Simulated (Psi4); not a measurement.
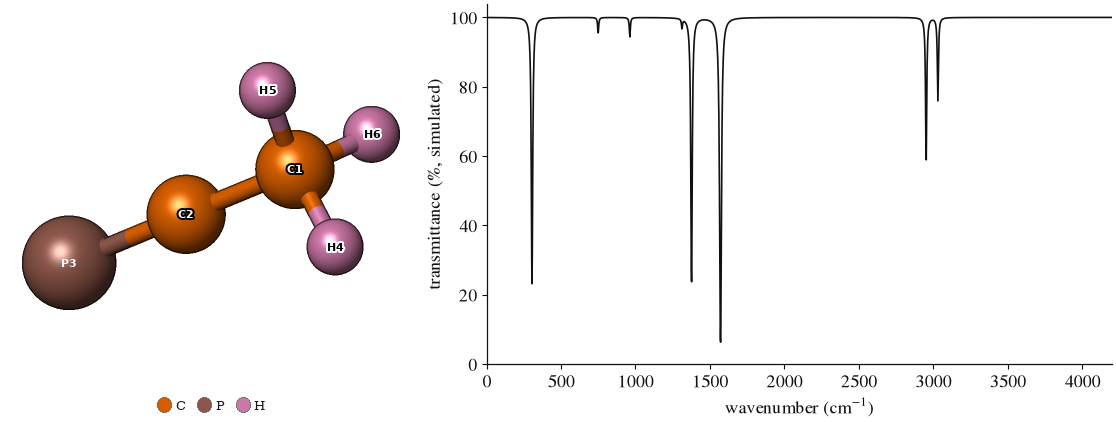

Infrared spectrum of C₂H₃P (1-phosphapropyne), SMILES CC#P. Unscaled harmonic wavenumbers and double-harmonic intensities, PBE/cc-pVDZ (dispersion D3(BJ)), Psi4, at a geometry relaxed at this level, isolated molecule. Modes within 2 cm⁻¹ of each other count as one line, with their intensities summed. Lorentzian lines of 8 cm⁻¹ full width. Close modes add up in the curve.

Which lines are the most intense?

Answer. 1571.2 cm⁻¹ (43.1 km/mol), 305.5 cm⁻¹ (22.2 km/mol) and 1376.6 cm⁻¹ (22.1 km/mol).

List the modes.

Answer.
```tsv
cm⁻¹	km/mol
305.5 (×2)	22.2
749.7	0.7
962.3 (×2)	0.9
1312.6	0.4
1376.6 (×2)	22.1
1571.2	43.1
2952.0	8.4
3030.8 (×2)	4.2
```

Caveats: double-zeta basis.

Run time: the Psi4 run behind this (6 atoms in its input) took 2.6 min (wall time) on one thread of Intel Xeon Platinum 8375C (Ice Lake). The command was `psi4 -i input.dat -o output.dat -n 1`. The host was shared with other jobs, which can slow a run.
